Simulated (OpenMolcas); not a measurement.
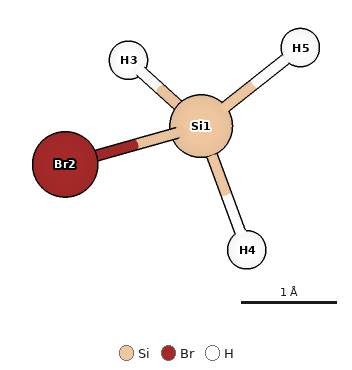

**Figure 1.** The structure as given in the input (ball-and-stick view, seen at a tilt; atoms are numbered from 1 in the order of the input).

**Single-point calculation, with input and output: SiH₃Br (part 1 of 4)**

The run: single-point calculation of SiH₃Br, SMILES [SiH3]Br. Method and program: CCSD/cc-pVDZ-DK, RHF, DKH2, in an applied electric field (OpenMolcas 26.06).

The geometry comes from this level: GFN2-xTB.

Input:
```
&GATEWAY
Coord
5
angstrom
Si      -0.186320       0.071160      -0.055980
Br       1.806000      -0.687960       0.530930
H       -1.032420      -0.114970       1.111800
H       -0.597350      -0.739010      -1.190580
H        0.010090       1.470790      -0.396170
Basis=cc-pVDZ-DK
Group=NoSym
&SEWARD
Relativistic=R02E00
&FFPT
Dipole
Z -0.005
&SCF
Iterations=100
PrOrbitals=1 2
&RASSCF
FileOrb=$Project.ScfOrb
Spin=1
Nactel=0 0 0
Inactive=26
Ras2=0
OutOrbitals=Canonical
OrbListing=NoCore
&MOTRA
JobIph
Frozen=14
&CCSDT
CCSD
Iterations=50
Extrapolation=5 4
```

Launched with:
```bash
export MOLCAS_MEM=1860
pymolcas job.inp > job.log
```

The program's output:
```
--- Start Module: gateway ---

                                              &GATEWAY

                       available to each process: 1.9 GB of memory, 1 thread

++    Symmetry information:
      ---------------------

                    Character Table for C1

                             E
                    a        1  x, y, xy, Rz, z, xz, Ry, yz, Rx, I
--

++    Basis set information:
      ----------------------

      Basis set label: SI.CC-PVDZ-DK.........

      Electronic valence basis set:
      ------------------
      Associated Effective Charge  14.000000 au
      Associated Actual Charge     14.000000 au
      Nuclear Model: Point charge

      Shell  nPrim  nBasis  Cartesian Spherical Contaminant
         s      12       4        X
         p       8       3        X
         d       1       1                 X

      Basis set label: BR.CC-PVDZ-DK.........

      Electronic valence basis set:
      ------------------
      Associated Effective Charge  35.000000 au
      Associated Actual Charge     35.000000 au
      Nuclear Model: Point charge

      Shell  nPrim  nBasis  Cartesian Spherical Contaminant
         s      14       5        X
         p      11       4        X
         d       6       2                 X

      Basis set label: H.CC-PVDZ-DK.........

      Electronic valence basis set:
      ------------------
      Associated Effective Charge   1.000000 au
      Associated Actual Charge      1.000000 au
      Nuclear Model: Point charge

      Shell  nPrim  nBasis  Cartesian Spherical Contaminant
         s       4       2        X
         p       1       1        X
--

++    Molecular structure info:
      -------------------------

                    ************************************************
                    **** Cartesian Coordinates / bohr, angstrom ****
                    ************************************************

     Center  Label                x              y              z                     x              y              z
        1      SI1             -0.352094       0.134473      -0.105787             -0.186320       0.071160      -0.055980
        2      BR2              3.412845      -1.300056       1.003312              1.806000      -0.687960       0.530930
        3      H3              -1.950991      -0.217262       2.100998             -1.032420      -0.114970       1.111800
        4      H4              -1.128828      -1.396527      -2.249870             -0.597350      -0.739010      -1.190580
        5      H5               0.019067       2.779390      -0.748653              0.010090       1.470790      -0.396170

                    ***************************************
                    *    InterNuclear Distances / bohr    *
                    ***************************************

               1 SI1           2 BR2           3 H3            4 H4            5 H5
    1 SI1      0.000000
    2 BR2      4.178844        0.000000
    3 H3       2.747742        5.581048        0.000000
    4 H4       2.746701        5.587423        4.582212        0.000000
    5 H5       2.747112        5.588291        4.580563        4.583623        0.000000

                    *******************************************
                    *    InterNuclear Distances / angstrom    *
                    *******************************************

               1 SI1           2 BR2           3 H3            4 H4            5 H5
    1 SI1      0.000000
    2 BR2      2.211349        0.000000
    3 H3       1.454043        2.953363        0.000000
    4 H4       1.453492        2.956737        2.424802        0.000000
    5 H5       1.453709        2.957196        2.423930        2.425549        0.000000

                    **************************************
                    *    Valence Bond Angles / degree    *
                    **************************************
                          Atom centers                 Phi
                      3 H3       1 SI1      4 H4       113.02
                      3 H3       1 SI1      5 H5       112.94
                      4 H4       1 SI1      5 H5       113.09
--

            Nuclear Potential Energy            151.99877651 au

--- Stop Module: gateway /rc=_RC_ALL_IS_WELL_ ---

--- Start Module: seward ---

                                              &SEWARD

                       available to each process: 1.9 GB of memory, 1 thread

               SEWARD will generate:
                  Multipole Moment integrals up to order  2
                  Kinetic Energy integrals
                  Nuclear Attraction integrals (point charge)
                  One-Electron Hamiltonian integrals
                  Velocity integrals
                  Relativistic Douglas-Kroll-Hess integrals:
                    - Parametrization         : EXP
                    - DKH order of Hamiltonian: 2
                    - DKH order of Properties : 0
                         - multipole moment operators
                         - electric potential operators
                         - contact operators
                  Orbital angular momentum around (  2.3326  -0.8885   0.6852 )
                  Velocity quadrupole around (  2.3326  -0.8885   0.6852 )
                  Two-Electron Repulsion integrals

                   Integrals are discarded if absolute value <: 1.00E-14
                   Integral cutoff threshold is set to       <: 1.00E-16

            Nuclear Potential Energy            151.99877651 au

      Basis set specifications :
      Symmetry species         a
      Basis functions           60

--- Stop Module: seward /rc=_RC_ALL_IS_WELL_ ---

--- Start Module: ffpt ---

                                               &FFPT

                       available to each process: 1.9 GB of memory, 1 thread

      Header of the ONEINT file:
      --------------------------

      Cartesian coordinates in angstrom:
      -----------------------------------------------------
      No.  Label        X            Y            Z
      -----------------------------------------------------
       1   SI1       -0.18632000   0.07116000  -0.05598000
       2   BR2        1.80600000  -0.68796000   0.53093000
       3   H3        -1.03242000  -0.11497000   1.11180000
       4   H4        -0.59735000  -0.73901000  -1.19058000
       5   H5         0.01009000   1.47079000  -0.39617000
      -----------------------------------------------------
      Nuclear repulsion energy =  151.99877651

      The following tasks will be executed:
      -------------------------------------

      FFPT    DIPO    COMP    COMP0   Z= -0.005000

--- Stop Module: ffpt /rc=_RC_ALL_IS_WELL_ ---

--- Start Module: scf ---

                                                &SCF

                       available to each process: 1.9 GB of memory, 1 thread

++    Input section:
      --------------

      Header of the integral files:

      Cartesian coordinates in angstrom:
      -----------------------------------------------------
      No.  Label        X            Y            Z
      -----------------------------------------------------
       1   SI1       -0.18632000   0.07116000  -0.05598000
       2   BR2        1.80600000  -0.68796000   0.53093000
       3   H3        -1.03242000  -0.11497000   1.11180000
       4   H4        -0.59735000  -0.73901000  -1.19058000
       5   H5         0.01009000   1.47079000  -0.39617000
      -----------------------------------------------------
      Nuclear repulsion energy =  152.01323986
--

++    Orbital specifications:
      -----------------------

      Symmetry species               1
                                     a
      Frozen orbitals                0
      Occupied orbitals             26
      Secondary orbitals            34
      Deleted orbitals               0
      Total number of orbitals      60
      Number of basis functions     60
--

      Molecular charge                           0.000

++    Optimization specifications:
      ----------------------------

      SCF Algorithm: Conventional
      Minimized density differences are used
      Number of density matrices in core                 5
      Maximum number of NDDO SCF iterations            100
      Maximum number of HF SCF iterations              100
      Threshold for SCF energy change             1.00E-09
      Threshold for density matrix                1.00E-04
      Threshold for Fock matrix                   1.50E-04
      Threshold for linear dependence             1.00E-09
      Threshold at which DIIS is turned on        1.50E-01
      Maximum depth in the DIIS procedure                5
      Maximum depth in the BFGS Hessian update          30
      Threshold at which QNR/C2DIIS is turned on  7.50E-02
      Threshold for Norm(delta) (QNR/C2DIIS)      1.00E-03
      All orbitals punched on: SCFORB
--

      Input vectors read from INPORB
      Orbital file label: *Guess orbitals

++ Convergence information
                                   SCF        iterations: Energy and convergence statistics

Iter     Tot. SCF        One-elec.       Two-elec.     Energy      Max Dij or  Max Fij      DNorm      TNorm      AccCon     Time
         Energy          Energy          Energy        Change      Delta Norm                                                in Sec.

 The total and one-electron energies are shifted by a value of      2000. a.u.

   1  -895.336407551 -2325.563975668  1278.214328255   0.00E+00    2.22E-01*   2.83E-01*    1.02E+01   3.19E+02   None         0.
   2  -895.515157985 -2330.764361478  1283.235963631  -1.79E-01*   9.90E-02*   3.51E-02*    3.01E+00   3.20E+02   EDIIS        0.
   3  -895.530111704 -2330.363270974  1282.819919408  -1.50E-02*   2.49E-02*   8.64E-03*    5.96E-01   3.20E+02   c2DIIS       0.
   4  -895.532396461 -2330.312113011  1282.766476688  -2.28E-03*   8.68E-03*   3.87E-03*    1.22E-01   3.20E+02   QNRc2DIIS    0.
   5  -895.532543768 -2330.373483273  1282.827699643  -1.47E-04*   5.34E-03*   1.19E-03*    2.59E-02   3.20E+02   QNRc2DIIS    0.
   6  -895.532568373 -2330.354165625  1282.808357390  -2.46E-05*   5.30E-04    2.12E-04*    6.26E-03   3.20E+02   QNRc2DIIS    0.
   7  -895.532569168 -2330.361990470  1282.816181441  -7.95E-07*   2.72E-04    3.73E-05     1.45E-03   3.20E+02   QNRc2DIIS    0.
   8  -895.532569242 -2330.361747658  1282.815938554  -7.45E-08*   2.04E-05    3.94E-06     4.36E-04   3.20E+02   QNRc2DIIS    0.
   9  -895.532569243 -2330.361710372  1282.815901268  -5.58E-10    4.81E-06    4.37E-07     6.58E-05   3.20E+02   QNRc2DIIS    0.

       Convergence after   9 Iterations
--

 *****************************************************************************************************************************
 *                                             SCF/KS-DFT Program, Final results                                             *
 *                                                       Final Results                                                       *
 *****************************************************************************************************************************

::    Total SCF energy                              -2895.5325692429
      One-electron energy                           -4330.3617103721
      Two-electron energy                            1282.8159012676
      Nuclear repulsion energy                        152.0132398615
      Kinetic energy (interpolated)                  3089.6369802558
      Virial theorem                                    0.9371756578
      Total spin, S(S+1)                                0.0000000000
      Total spin, S                                     0.0000000000
      Max non-diagonal density matrix element           0.0000047637
      Max non-diagonal Fock matrix element              0.0000011718

      All orbitals with orbital energies smaller than  E(LUMO)+0.5 are printed

++    Molecular orbitals:
      -------------------

      Title: SCF orbitals

      Molecular orbitals for symmetry species 1: a

      Basis set list:
        1 SI1    1s                 13 SI1    *pz                25 BR2    3px                37 BR2    *d2-               49 H3     *py
        2 SI1    2s                 14 SI1    *d2-               26 BR2    4px                38 BR2    3d1-               50 H3     *pz
        3 SI1    3s                 15 SI1    *d1-               27 BR2    *px                39 BR2    *d1-               51 H4     1s
        4 SI1    *s                 16 SI1    *d0                28 BR2    2py                40 BR2    3d0                52 H4     *s
        5 SI1    2px                17 SI1    *d1+               29 BR2    3py                41 BR2    *d0                53 H4     *px
        6 SI1    3px                18 SI1    *d2+               30 BR2    4py                42 BR2    3d1+               54 H4     *py
        7 SI1    *px                19 BR2    1s                 31 BR2    *py                43 BR2    *d1+               55 H4     *pz
        8 SI1    2py                20 BR2    2s                 32 BR2    2pz                44 BR2    3d2+               56 H5     1s
        9 SI1    3py                21 BR2    3s                 33 BR2    3pz                45 BR2    *d2+               57 H5     *s
       10 SI1    *py                22 BR2    4s                 34 BR2    4pz                46 H3     1s                 58 H5     *px
       11 SI1    2pz                23 BR2    *s                 35 BR2    *pz                47 H3     *s                 59 H5     *py
       12 SI1    3pz                24 BR2    2px                36 BR2    3d2-               48 H3     *px                60 H5     *pz

  Index Energy  Occupation Coefficients ...

    1 -498.0891    2.0000         19 BR2    1s     ( 1.000),

    2  -68.9923    2.0000          1 SI1    1s     ( 1.000),

    3  -67.0449    2.0000         20 BR2    2s     ( 1.000),

    4  -58.9534    2.0000         24 BR2    2px    ( 0.898),

    5  -58.9527    2.0000         32 BR2    2pz    ( 0.909),

    6  -58.9527    2.0000         28 BR2    2py    ( 0.851),

    7  -10.1493    2.0000         21 BR2    3s     ( 1.002),

    8   -7.5081    2.0000         25 BR2    3px    ( 0.900),

    9   -7.5021    2.0000         29 BR2    3py    ( 0.794),    33 BR2    3pz    ( 0.595),

   10   -7.5021    2.0000         25 BR2    3px    (-0.418),    29 BR2    3py    (-0.502),    33 BR2    3pz    ( 0.757),

   11   -6.2031    2.0000          2 SI1    2s     ( 1.003),

   12   -4.2824    2.0000          5 SI1    2px    ( 0.896),

   13   -4.2810    2.0000          8 SI1    2py    ( 0.863),    11 SI1    2pz    ( 0.473),

   14   -4.2809    2.0000         11 SI1    2pz    ( 0.833),

   15   -3.1100    2.0000         36 BR2    3d2-   (-0.532),    40 BR2    3d0    (-0.389),    42 BR2    3d1+   ( 0.418),    44 BR2    3d2+   ( 0.596),

   16   -3.1072    2.0000         36 BR2    3d2-   ( 0.636),    42 BR2    3d1+   ( 0.617),    44 BR2    3d2+   ( 0.329),

   17   -3.1072    2.0000         36 BR2    3d2-   ( 0.368),    38 BR2    3d1-   ( 0.393),    40 BR2    3d0    (-0.325),    42 BR2    3d1+   (-0.509),
                                  44 BR2    3d2+   ( 0.580),

   18   -3.1006    2.0000         38 BR2    3d1-   (-0.369),    40 BR2    3d0    ( 0.691),    42 BR2    3d1+   (-0.381),    44 BR2    3d2+   ( 0.434),

   19   -3.1006    2.0000         38 BR2    3d1-   ( 0.821),

   20   -1.0373    2.0000         22 BR2    4s     ( 0.911),

   21   -0.7415    2.0000          3 SI1    3s     ( 0.780),

   22   -0.5327    2.0000          9 SI1    3py    ( 0.551),    12 SI1    3pz    ( 0.313),    51 H4     1s     (-0.549),    56 H5     1s     ( 0.445),

   23   -0.5280    2.0000         12 SI1    3pz    (-0.550),    46 H3     1s     (-0.567),    56 H5     1s     ( 0.374),

   24   -0.4840    2.0000          6 SI1    3px    (-0.493),    26 BR2    4px    ( 0.720),

   25   -0.4114    2.0000         30 BR2    4py    ( 0.791),    34 BR2    4pz    ( 0.426),

   26   -0.4106    2.0000         34 BR2    4pz    ( 0.769),

   27    0.1137    0.0000          7 SI1    *px    ( 0.948),    23 BR2    *s     (-0.719),

   28    0.1699    0.0000         13 SI1    *pz    ( 1.439),    47 H3     *s     (-1.262),    57 H5     *s     ( 0.983),

   29    0.1746    0.0000         10 SI1    *py    ( 1.411),    13 SI1    *pz    ( 0.731),    52 H4     *s     ( 1.416),    57 H5     *s     (-1.040),

   30    0.1888    0.0000          4 SI1    *s     (-1.920),    47 H3     *s     ( 1.233),    52 H4     *s     ( 1.016),    57 H5     *s     ( 1.134),

   31    0.3882    0.0000          6 SI1    3px    ( 0.691),     7 SI1    *px    (-0.665),     9 SI1    3py    ( 1.283),    10 SI1    *py    (-1.090),
                                  12 SI1    3pz    ( 1.138),    13 SI1    *pz    (-1.007),    52 H4     *s     ( 1.118),

   32    0.3921    0.0000          9 SI1    3py    (-1.339),    10 SI1    *py    ( 1.235),    12 SI1    3pz    ( 1.309),    13 SI1    *pz    (-1.195),
                                  57 H5     *s     ( 0.960),

   33    0.3969    0.0000          6 SI1    3px    ( 1.824),     7 SI1    *px    (-1.827),    47 H3     *s     ( 1.009),

   34    0.4536    0.0000          3 SI1    3s     ( 2.980),     4 SI1    *s     (-5.372),

   35    0.4595    0.0000         14 SI1    *d2-   (-0.664),    17 SI1    *d1+   (-0.371),    18 SI1    *d2+   (-0.369),    52 H4     *s     ( 0.629),
                                  57 H5     *s     (-0.531),

   36    0.4602    0.0000         15 SI1    *d1-   ( 0.391),    16 SI1    *d0    (-0.446),    17 SI1    *d1+   (-0.473),    47 H3     *s     (-0.690),
                                  57 H5     *s     ( 0.465),

   37    0.5791    0.0000          4 SI1    *s     (-3.029),

   38    0.5938    0.0000          7 SI1    *px    (-1.185),    10 SI1    *py    (-1.194),    13 SI1    *pz    ( 2.216),    47 H3     *s     (-2.210),
                                  57 H5     *s     ( 1.489),

   39    0.5950    0.0000         10 SI1    *py    (-2.381),    13 SI1    *pz    (-1.492),    52 H4     *s     (-2.080),    57 H5     *s     ( 1.614),

--

++    Molecular charges:
      ------------------

      Mulliken charges per centre and basis function type
      ---------------------------------------------------
```

Timing: the OpenMolcas run behind this (5 atoms in its input) took 4.5 s of wall time on one thread of Intel Xeon 6975P-C (Granite Rapids). The host was shared with other jobs.
